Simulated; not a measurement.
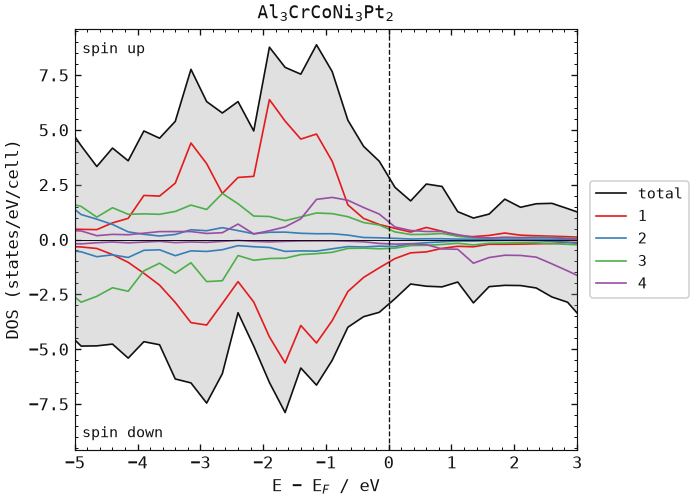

Density of states. Energies are counted from the Fermi level. The partial curves are projected on Löwdin-orthogonalised atomic shells. Spin-down states are drawn negative.

Calculation on Al$_{3}$CrCoNi$_{3}$Pt$_{2}$ (interface cell), 10 atoms in the cell; a = 3.35 Å, b = 3.35 Å, c = 11.99 Å, α = 90.63°, β = 90.07°, γ = 89.47°.

Method: DFT with r2SCAN, PAW plane waves, Ueff = 4.72 eV on Co d; Ueff = 1.53 eV on Ni d, spin-polarised, 5×5×2 k mesh, 500 eV cutoff.

Q: The numbered curves are projections. Which is which? The candidates: Co 3d, Cr 3d, Ni 3d, Pt 5d.

A: 1 is Ni 3d; 2 is Co 3d; 3 is Pt 5d; 4 is Cr 3d.

Q: Metal or insulator, and how many states lie at the Fermi level?

A: It is a metal. The density of states at the Fermi level is about 6 per eV and cell (mean within 0.25 eV), or 0.6 per atom.

The atoms aren't at rest in this cell (largest force 9.5 eV/Å), so the relaxed material can differ. Spin-orbit coupling is left out, which matters for Pt.

The run behind this (10 atoms in its input) needed 10 min on 2 threads (processor not recorded). The program was a development build.
